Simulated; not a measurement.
## Stack of Nb2CS2 MXene under W2COF MXene, upper layer turned by 180° in a perpendicular field

What dipole does a perpendicular field induce in the stack of Nb2CS2 MXene under W2COF MXene, upper layer turned by 180°? A positive field points along +c.

Program: an electronic-structure code. Level of theory: plane-wave DFT, LDA, built-in PAW, in the first sound run; inputs show where later runs differ. Results are calculated unless marked as measured.

### 1. Set-up

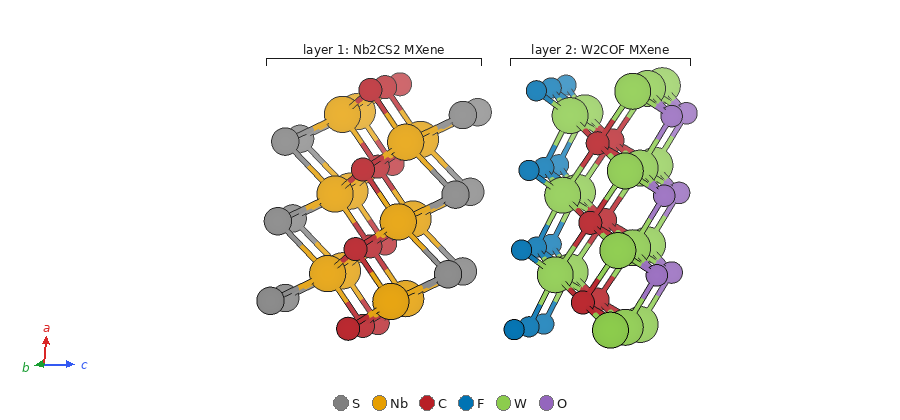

Start, viewed from the side, with the c axis across the page; sulfur grey, niobium orange, carbon red, fluorine blue, tungsten green, oxygen purple. 3×2×1 cells are drawn. Bonds to atoms that aren't drawn are left out. Some periodic images of atoms are drawn too.

The cell holds 10 atoms: 2 S, 2 Nb, 2 C, 1 F, 2 W and 1 O. Cell: a = 3.138 Å, b = 3.138 Å, c = 57.643 Å, α = 90.0°, β = 90.0°, γ = 120.0°. Regions: layer 1: Nb2CS2 MXene, 5 atoms (2 S, 2 Nb and 1 C); layer 2: W2COF MXene, 5 atoms (1 F, 2 W, 1 C and 1 O). Vacuum lies along c.

### 2. Relaxation

The starting cell is a guess, so the in-plane lattice and the atoms are relaxed first, with the slab cut off from its images along the normal.

input.yaml reads:

```yaml
crystal:
  lattice:
    - [3.137992, 0.0, 0.0]
    - [-1.568996, 2.7175807889, 0.0]
    - [0.0, 0.0, 57.6426650905]
  atoms:
    - { symbol: S, position: [0.3333333333, 0.6666666667, 0.3842639816] }
    - { symbol: Nb, position: [0.6666666667, 0.3333333333, 0.4146703233] }
    - { symbol: C, position: [0.0, 0.0, 0.4362365251] }
    - { symbol: Nb, position: [0.3333333333, 0.6666666667, 0.457802727] }
    - { symbol: S, position: [0.6666666667, 0.3333333333, 0.4882090686] }
    - { symbol: F, position: [0.0, 0.0, 0.5376516126] }
    - { symbol: W, position: [0.6666666667, 0.3333333333, 0.5537090716], spin: 1.0 }
    - { symbol: C, position: [0.3333333333, 0.6666666667, 0.5751029944] }
    - { symbol: W, position: [0.0, 0.0, 0.5964969172], spin: 1.0 }
    - { symbol: O, position: [0.6666666667, 0.3333333333, 0.6157360184] }
  periodic: [true, true, false]
magnetization:
  spin_polarized: true
kpoints:
  mp_grid: { grid: [12, 12, 1] }
hamiltonian:
  xc: lda
scf:
  occupations: { method: fermi_dirac, width: 0.05 }
  convergence: { dr2_threshold: 1.0e-09 }
relax:
  f_tol: 0.004
  max_steps: 90
  cell: {}
output:
  write_potential: true
  write_density: true
  volumetric_format: npy
```

On the command line:

```bash
> dft run input.yaml --threads 4 --pin off --max-ram 12288MiB --backend cpu --events-out ev --progress --plain --runs-dir out
```

Numbers of over 12 decimals in the logs are rounded to 6 here.

Log:

```text
Warning: relax.cell: scf.convergence.dr2_threshold = 1e-9 eV is looser than the 1.8352664344e-10 eV advised for a relaxation that steers and ends on the stress (1e-10 eV for each atom of the cell: 10, times the square of relax.cell.stress_2d_tol = 0.05 N/m over 23.3 Å (the atoms' height at the walk's start and 5 Å past either face), 2.142e-2 GPa, over a crystal's default 0.05). What an SCF threshold leaves in a stress goes as its square root, and in the free energy as the threshold itself, and one threshold admits the most on a small cell: [figures from the program's tests cut] Set scf.convergence.dr2_threshold to 1.8352664344e-10 eV or tighter. [rest of the remark cut]
Engine: dft, x86_64-unknown-linux-gnu
Pseudopotentials: kind: paw
Pseudopotential: S, paw, valence charge 6, recommended cutoff 420 eV (normal), S.paw
Pseudopotential: Nb, paw, valence charge 13, recommended cutoff 420 eV (normal), Nb.paw
Pseudopotential: C, paw, valence charge 4, recommended cutoff 420 eV (normal), C.paw
Pseudopotential: F, paw, valence charge 7, recommended cutoff 420 eV (normal), F.paw
Pseudopotential: W, paw, valence charge 14, recommended cutoff 420 eV (normal), W.paw
Pseudopotential: O, paw, valence charge 6, recommended cutoff 420 eV (normal), O.paw
Functional definition: SPW92
  exchange = slater_x
  correlation = pw_c
Crystal: 10 atoms, lattice volume = 491.562 Å³
Basis set: ecut = 420 eV, 9541 PW (Γ)
Bands: 55, of which v1, the nominal top of the filled ones, is band 44 counted from 1 (43 counted from 0)
Symmetry: 6 space group operations
Space group: P3m1 (ITA 156), of the structure as read, at distance tolerance 7.9e-5 Å
Magnetic group: BNS 156.49 (UNI 1279), of the structure as read, at distance tolerance 7.9e-5 Å
k-points: 19 of 144 (time reversal used)
Non-local potential: S, projectors of the file, l = 0: 2, l = 1: 2, l = 2: 2
Non-local potential: Nb, projectors of the file, l = 0: 3, l = 1: 2, l = 2: 2, l = 3: 1
Non-local potential: C, projectors of the file, l = 0: 2, l = 1: 2, l = 2: 1
Non-local potential: F, projectors of the file, l = 0: 2, l = 1: 2, l = 2: 1
Non-local potential: W, projectors of the file, l = 0: 3, l = 1: 2, l = 2: 2, l = 3: 1
Non-local potential: O, projectors of the file, l = 0: 2, l = 1: 2, l = 2: 1
PAW form: soft (Blöchl's): semilocal exchange-correlation on the pseudo side does not see the compensation charge
PAW frozen core: S, regenerated for the run's functional, and the local potential with it (the file was generated under x = pbe(κ = 0.804, μ = 0.219515), c = pbe(β = 0.066725))
PAW frozen core: Nb, regenerated for the run's functional, and the local potential with it (the file was generated under x = pbe(κ = 0.804, μ = 0.219515), c = pbe(β = 0.066725))
PAW frozen core: C, regenerated for the run's functional, and the local potential with it (the file was generated under x = pbe(κ = 0.804, μ = 0.219515), c = pbe(β = 0.066725))
PAW frozen core: F, regenerated for the run's functional, and the local potential with it (the file was generated under x = pbe(κ = 0.804, μ = 0.219515), c = pbe(β = 0.066725))
PAW frozen core: W, regenerated for the run's functional, and the local potential with it (the file was generated under x = pbe(κ = 0.804, μ = 0.219515), c = pbe(β = 0.066725))
PAW frozen core: O, regenerated for the run's functional, and the local potential with it (the file was generated under x = pbe(κ = 0.804, μ = 0.219515), c = pbe(β = 0.066725))
PAW one-centre angular grid: S, 110 points (default); XC on 64 Gauss nodes
PAW one-centre angular grid: Nb, 590 points (default); XC on 64 Gauss nodes
PAW one-centre angular grid: C, 110 points (default); XC on 64 Gauss nodes
PAW one-centre angular grid: F, 110 points (default); XC on 64 Gauss nodes
PAW one-centre angular grid: W, 590 points (default); XC on 64 Gauss nodes
PAW one-centre angular grid: O, 110 points (default); XC on 64 Gauss nodes
Initial density: superposition of atomic densities (neutral atoms: chi_scale 0, normalization atom)
Starting moments: Σ|m| = 2 μB on 2 of 10 sites
Initial wavefunctions: pseudopotential atomic-orbital guess
Functional: x = slater, c = lda
SCF iter   1: F=—  HF=-32729.775356 eV  |F-HF|=—  |Δ(HF+E_count)|=         —  Δρ=3.60e-2 (↑3.60e-2 ↓3.39e-2)  dr2=4.72e1  dr2_m=1.08e-1  M=0.913 μB ∫|m|=0.979 μB  β_m=0.30  ethr=3.10e-3  ⟨swp⟩=14.8  Hψ=15265  notcnv=0
Mixer restart at iter 1: flushing history
preconditioner: auto → LDOS  [metal: Δε(μ)=0.011 eV  Ē_g=9.350 eV  σ=0.050 eV  W_gap=0.05  n_scr=36 (ndim 8)  ℏωp=12.2 eV  f_vac=0.710  D(μ)=5.12/eV (n_scr^D=24)]
spin=Collinear: LDOS preconditioning applied to the charge; magnetization (m = ρ↑ − ρ↓) channel mixes plain (no charge-response kernel on spin).
SCF iter   2: F=—  HF=-32723.143301 eV  |F-HF|=—  |Δ(HF+E_count)|=    6.63e0  Δρ=1.97e-2 (↑1.97e-2 ↓1.81e-2)  dr2=1.58e1  dr2_m=4.97e-2  M=0.945 μB ∫|m|=0.999 μB  β_m=0.45  ethr=3.10e-3  ⟨swp⟩=4.5  Hψ=5361  notcnv=0  defer=52
SCF iter   3: F=—  HF=-32720.641549 eV  |F-HF|=—  |Δ(HF+E_count)|=    2.50e0  Δρ=5.24e-3 (↑5.24e-3 ↓5.00e-3)  dr2=1.12e0  dr2_m=6.57e-3  M=0.964 μB ∫|m|=0.999 μB  β_m=0.56  ethr=3.10e-3  ⟨swp⟩=4.4  Hψ=5929  notcnv=0  defer=57
SCF iter   4: F=—  HF=-32720.586432 eV  |F-HF|=—  |Δ(HF+E_count)|=   5.51e-2  Δρ=1.40e-3 (↑1.40e-3 ↓1.25e-3)  dr2=6.61e-2  dr2_m=1.47e-3  M=0.895 μB ∫|m|=0.927 μB  β_m=0.58  ethr=1.29e-3  ⟨swp⟩=2.9  Hψ=3475  notcnv=0  defer=59
SCF iter   5: F=—  HF=-32720.601327 eV  |F-HF|=—  |Δ(HF+E_count)|=         —  Δρ=1.50e-3 (↑1.39e-3 ↓1.50e-3)  dr2=5.82e-3  dr2_m=8.68e-3  M=0.651 μB ∫|m|=0.676 μB  β_m=0.58  ethr=7.60e-5  ⟨swp⟩=3.2  Hψ=5049  notcnv=0  defer=59
SCF iter   6: F=—  HF=-32720.600645 eV  |F-HF|=—  |Δ(HF+E_count)|=   6.81e-4  Δρ=9.33e-4 (↑8.46e-4 ↓9.33e-4)  dr2=1.06e-3  dr2_m=3.40e-3  M=0.595 μB ∫|m|=0.616 μB  β_m=0.79  ethr=6.69e-6  ⟨swp⟩=3.3  Hψ=4608  notcnv=0  defer=59
SCF iter   7: F=—  HF=-32720.600419 eV  |F-HF|=—  |Δ(HF+E_count)|=   2.26e-4  Δρ=3.39e-4 (↑3.39e-4 ↓3.29e-4)  dr2=8.52e-4  dr2_m=4.21e-4  M=0.482 μB ∫|m|=0.495 μB  β_m=0.73  ethr=1.22e-6  ⟨swp⟩=3.4  Hψ=5086  notcnv=0  defer=59
SCF iter   8: F=—  HF=-32720.600369 eV  |F-HF|=—  |Δ(HF+E_count)|=   4.97e-5  Δρ=2.03e-4 (↑2.03e-4 ↓1.94e-4)  dr2=2.24e-4  dr2_m=1.60e-4  M=0.435 μB ∫|m|=0.445 μB  β_m=0.80  ethr=9.80e-7  ⟨swp⟩=3.2  Hψ=4082  notcnv=0  defer=59
[...]
relax step  10: F+E_penalty+E_count = -32722.95964948 eV  Δ(F+E_penalty+E_count) = +1.250e-4 eV  max|allowed force component| = 3.797e-3 eV/Å  Δτ_max = 0.0017 Å  P = +0.021 N/m  Ω = 501.984 Å³  energy of the carried Pulay correction = -1.510e-4 eV  fix = [c, alpha, beta]  reactions: c +0.000 N/m  (8 SCF iters, accepted)
iter 1 solved again at ethr=2.10e-7 eV; its pass at ethr=3.10e-3 eV (dr2=1.83e-4 eV) is discarded
SCF iter   1: F=—  HF=-32722.960224 eV  |F-HF|=—  |Δ(HF+E_count)|=         —  Δρ=2.26e-6 (↑2.26e-6 ↓2.26e-6)  dr2=9.77e-9  dr2_m=1.84e-12  M=0.000 μB ∫|m|=0.000 μB  β_m=0.65  ethr=2.10e-7  ⟨swp⟩=7.4  Hψ=26782  notcnv=0
eigensolver tolerance schedule: the retry pair's looser diagonalisation over-reported the residual by 18683.59 of it (diagonalisation noise at an unbounded share of the residual, at the tolerance the schedule requests for it); recorded, not acted on — ethr = c·dr2/N_el stays at c = 1.0e-1
preconditioner: auto → LDOS  [metal: Δε(μ)=0.014 eV  Ē_g=8.474 eV  σ=0.050 eV  W_gap=0.07  n_scr=32 (ndim 8)  ℏωp=12.1 eV  f_vac=0.726  D(μ)=3.66/eV (n_scr^D=20)]
spin=Collinear: LDOS preconditioning applied to the charge; magnetization (m = ρ↑ − ρ↓) channel mixes plain (no charge-response kernel on spin).
SCF iter   2: F=—  HF=-32722.959806 eV  |F-HF|=—  |Δ(HF+E_count)|=   4.19e-4  Δρ=9.32e-7 (↑9.32e-7 ↓9.32e-7)  dr2=6.25e-9  dr2_m=2.92e-13  M=0.000 μB ∫|m|=0.000 μB  β_m=0.45  ethr=1.12e-11  ⟨swp⟩=8.2  Hψ=11344  notcnv=0
SCF iter   3: F=—  HF=-32722.959809 eV  |F-HF|=—  |Δ(HF+E_count)|=   3.59e-6  Δρ=6.52e-7 (↑6.52e-7 ↓6.52e-7)  dr2=1.41e-9  dr2_m=1.87e-13  M=0.000 μB ∫|m|=0.000 μB  β_m=0.72  ethr=7.18e-12  ⟨swp⟩=2.6  Hψ=3524  notcnv=0
SCF iter   4: F=-32722.959819 eV  HF=-32722.959819 eV  |F-HF|=3.40e-7  |Δ(HF+E_count)|=   9.72e-6  Δρ=1.24e-7 (↑1.24e-7 ↓1.24e-7)  dr2=2.22e-10  dr2_m=5.27e-15  M=0.000 μB ∫|m|=0.000 μB  ethr=1.15e-12  ⟨swp⟩=16.2  Hψ=21214  notcnv=0
the starting moments were not kept: the SCF closed with an absolute magnetisation of 3.9e-8 μB, where they sum to 2 μB in size (2 sites). That is at most 0.1 of that sum. Measured as dr2_m measures the in/out step, that magnetisation stands 1.1e-16 eV from none, at or under the dr2_threshold of 1.0e-9 eV: it is no larger than a step whose dr2_m would equal this threshold.
SCF 11 converged in 4 iterations: F = -32722.959819 eV  dr2 = 2.22e-10
relax step  11: F+E_penalty+E_count = -32722.95981932 eV  Δ(F+E_penalty+E_count) = -1.698e-4 eV  max|allowed force component| = 3.800e-3 eV/Å  Δτ_max = 0.0000 Å  P = +0.023 N/m  Ω = 501.984 Å³  fix = [c, alpha, beta]  reactions: c +0.000 N/m  stress off target by 2.28e-2 N/m on what of the cell is left free  SCF on the basis re-selected at this cell (its energy is not comparable with the rows above)  (4 SCF iters)
basis re-selected at this cell: Δ(F+E_penalty+E_count) = -1.698e-4 eV, ΔP = +0.002 N/m vs the last step (what re-selecting the basis moved, of the pressure what is left beyond the Pulay correction that the steps carried, after the strain that the cell walked since its last selection, with what the two solves' SCF thresholds leave and, on support functions, any second-order correction that the steps lacked; it is no m [...]
WARN: The output density's exchange-correlation potential varies sharply where the density is thin. Do not read a vacuum level from v_tot or v_xc, or from such a field of the output density. On a cell that repeats whose density bears no net charge and no dipole along the vacuum's axis use v_es (v_loc + v_h of the components); under efield.dipole_correction with no amplitude use v_es + v_field, which holds any externa [...]
SCF converged after 4 iterations
Magnetization: 0.0000 μB (43.5000 up, 43.5000 down)
Absolute magnetization: 0.0000 μB (∫|ρ↑−ρ↓|, with the PAW one-centre terms)
Spin contamination: 0.0000 ħ² per cell (⟨S²⟩ above its minimum at these occupations)
Per-site moments (μB) at R_I (Å): [(-3.985596557928425e-10, 1.017657), (2.2053895974301937e-9, 0.901161), (-2.342274332819802e-9, 0.901161), (-1.2796773412758912e-9, 0.901822), (4.466529429134716e-10, 1.017067), (1.895901147103435e-9, 0.942664), (-1.361673710818029e-9, 0.837196), (-8.543959255663333e-11, 0.837196), (5.05871772802175e-9, 0.865935), (1.466413808738849e-9, 0.865935)]
Free energy (F): -32722.959819 eV
Harris-Foulkes:  -32722.959819 eV  (|F-HF|=3.40e-7)
Internal energy: -32722.931389 eV  (E = F + TS)
E sigma→0 (E₀):  -32722.945604 eV
Entropy (-TS):   -0.028431 eV (-2.843 meV/atom)
Fermi energy:    -5.750594 eV
--- Per-component energies (eV) ---
  E_band       = -2256.094437
  E_kinetic    = 2477.762193
  E_local      = -761349.943445  (includes V_loc(G=0)·N_el)
  E_nonlocal   = 498.855552
  E_hartree    = 379062.880597
  E_xc         = -1322.835198
  E_vxc        = -1398.506638  (∫ρ·V_xc dr)
  E_paw        = -24203.682443  (= ΣΔE_a)
  E_vpaw       = -610.031260  (= ΣTr[D̂ρ^β])
  E_aug_tail   = 0.004420  (compensation charges beyond the density's cutoff)
  E_ewald      = 372111.967008
  E_core_change = 2.059928  (= ΣΔE_core)
  E_smearing   = -0.028431  (= −TS)
  E_closure    = 0.000000  (closes the sum)
  Σ components = -32722.959819   (vs F -32722.959819, Δ=0.00e0)
--- Forces (eV/Å), atoms counted from 1 ---
  atom   1  S     -0.00000000    -0.00000000     0.00088696
  atom   2  Nb     0.00000000     0.00000000    -0.00398557
  atom   3  C      0.00000000     0.00000000     0.00015443
  atom   4  Nb    -0.00000000    -0.00000000     0.00355651
  atom   5  S      0.00000000     0.00000000    -0.00140841
  atom   6  F     -0.00000000     0.00000000     0.00243215
  atom   7  W     -0.00000000    -0.00000000    -0.00273328
  atom   8  C      0.00000000     0.00000000     0.00097872
  atom   9  W      0.00000000     0.00000000    -0.00373069
  atom  10  O     -0.00000000    -0.00000000     0.00199760
  max |Σ_I F_I| component: 1.85e-3 eV/Å
--- 2D stress c σ (N/m, compression-positive) ---
        0.022846       0.000000       0.000000
        0.000000       0.022846       0.000000
        0.000000       0.000000       0.000000
  P = ½ c Tr σ = 0.0228 N/m
--- Band table (eV; the first three rows and the last of 38) ---
  k-point 0 ↑: bands = [... 40 lower, -6.4760, -6.4760, -6.3754, -6.0632, -5.6131, -5.6131, -4.8430, -4.3753, ... 7 higher]
  k-point 1 ↑: bands = [... 40 lower, -7.0039, -6.8486, -6.4448, -6.1514, -5.4397, -5.3806, -4.7985, -4.3002, ... 7 higher]
  k-point 2 ↑: bands = [... 40 lower, -7.5375, -7.1523, -6.8349, -6.2736, -5.2452, -5.2375, -4.6103, -4.1775, ... 7 higher]
  k-point 18 ↓: bands = [... 40 lower, -7.1824, -7.0634, -6.6049, -5.0811, -4.7370, -4.7115, -4.5659, -3.4051, ... 7 higher]
  the weakly bound empty levels are not read free of the cell's end (no_gap_told)
--- Relaxed structure (9 steps of the walk, 9 accepted, 2 SCFs on fresh bases) ---
  F+E_penalty+E_count = -32722.95981932 eV   max|allowed force component| = 3.800e-3 eV/Å   (the final SCF, on the basis selected at the relaxed cell)
  cell:  # Å, volume = 501.9839 Å³
    - [3.171083, 0, 0]
    - [-1.585541, 2.746238, 0]
    - [0, 0, 57.6426650905]
  atoms:
    - { symbol: S, position: [0.333333, 0.666667, 0.390196] }
    - { symbol: Nb, position: [0.666667, 0.333333, 0.418883] }
    - { symbol: C, position: [-2.775557561562849e-17, -2.2204460492582758e-17, 0.439561] }
    - { symbol: Nb, position: [0.333333, 0.666667, 0.460290] }
    - { symbol: S, position: [0.666667, 0.333333, 0.488940] }
    - { symbol: F, position: [-2.775557561562891e-17, -2.220446049258394e-17, 0.532616] }
    - { symbol: W, position: [0.666667, 0.333333, 0.556342] }
    - { symbol: C, position: [0.333333, 0.666667, 0.571538] }
    - { symbol: W, position: [-2.7755575615628892e-17, -2.2204460492583892e-17, 0.591849] }
    - { symbol: O, position: [0.666667, 0.333333, 0.609666] }
```

Run time: 5.4 min. Hardware: 4 threads of Intel Xeon Platinum 8488C (Sapphire Rapids), shared host; peak memory 1.5 GiB.

Step by step:

| step | energy less that of the first step (eV) | largest force component (eV/Å) | volume (Å³) |
| --- | --- | --- | --- |
| 1 | 0.0000 | 7.5740 | 491.56 |
| 2 | -1.7866 | 5.0406 | 490.85 |
| 3 | -2.1063 | 3.3158 | 494.41 |
| 4 | -2.2971 | 0.6107 | 509.84 |
| 5 | -2.3475 | 0.2721 | 501.07 |
| 6 | -2.3518 | 0.0378 | 501.74 |
| 7 | -2.3520 | 0.0134 | 501.69 |
| 8 | -2.3520 | 0.0037 | 501.74 |
| 9* | -2.3592 | 0.0046 | 501.74 |
| 10 | -2.3590 | 0.0038 | 501.98 |
| 11* | -2.3592 | 0.0038 | 501.98 |

Relaxation steps marked * repeat the geometry before them on a plane-wave basis chosen anew for their cell, so energy and pressure can jump there.

Forces are held to the 6 operations that the run works with; a distortion that breaks them can't arise in this run.

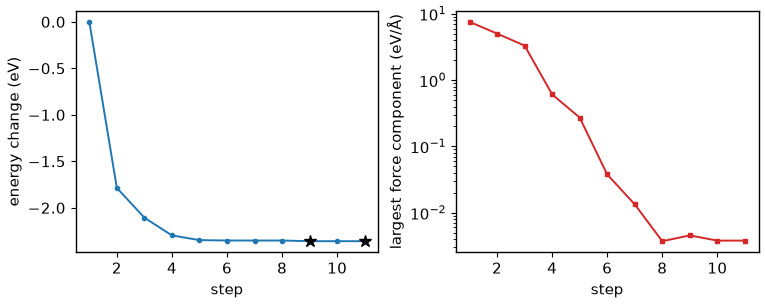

Energy and largest force along the relaxation. Stars mark steps on a basis chosen anew.

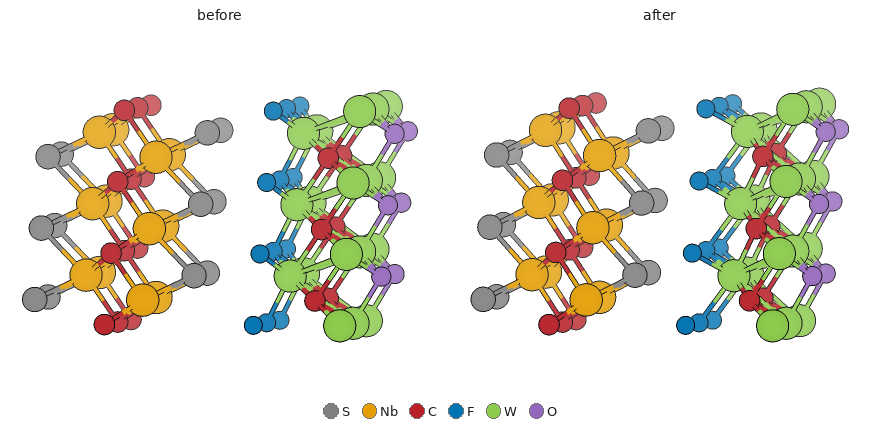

The structure before and after the relaxation, drawn at the same scale. Bonds to atoms that aren't drawn are left out.

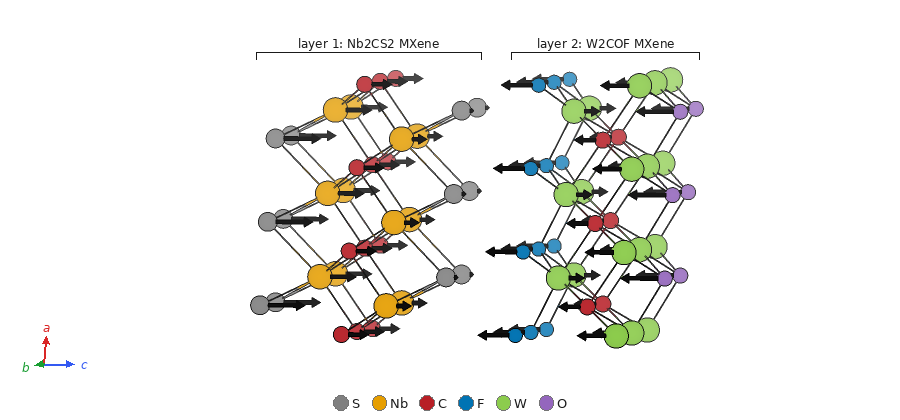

Displacements in the relaxation, exaggerated, measured against the changing cell; the longest in the cell stands for 0.35 Å. Bonds to atoms that aren't drawn are left out. 3×2×1 cells are drawn. Some periodic images of atoms are drawn too.

| cell as run | before | after | change |
| --- | --- | --- | --- |
| a (Å) | 3.138 | 3.171 | +1.1 % |
| b (Å) | 3.138 | 3.171 | +1.1 % |

The atoms that moved most (Å, along periodic axes as changes of fractional coordinates times the final cell, across vacuum about the mean position):

| atom | dx | dy | dz | length |
| --- | --- | --- | --- | --- |
| O10 | 0.000 | 0.000 | -0.350 | 0.350 |
| S1 | 0.000 | 0.000 | 0.342 | 0.342 |
| F6 | 0.000 | 0.000 | -0.290 | 0.290 |
| W9 | 0.000 | 0.000 | -0.268 | 0.268 |
| Nb2 | 0.000 | 0.000 | 0.243 | 0.243 |
| C8 | 0.000 | 0.000 | -0.206 | 0.206 |
| C3 | 0.000 | 0.000 | 0.192 | 0.192 |
| W7 | 0.000 | 0.000 | 0.152 | 0.152 |

Numbers from this step:

```yaml
energy_at_zero_smearing: -32722.9456 eV
```

The lattice constant a goes from 3.138 to 3.171 Å.

[end of part 1 of 4]

[Logs are printed without paths, hosts, clocks, repeated set-up lines and the standing remarks that a program may print on its own settings, such as how far it seeks lower states.]

[Hosts, paths, dates, database ids (printed as entryN), source tags and the programs' standing remarks are cut or masked in the printed files.]

[Maps of the electrostatic potential energy from the program leave out the sawtooth potential of an applied field or a dipole correction, so their vacuum need not be flat; planar profiles and work functions include it.]
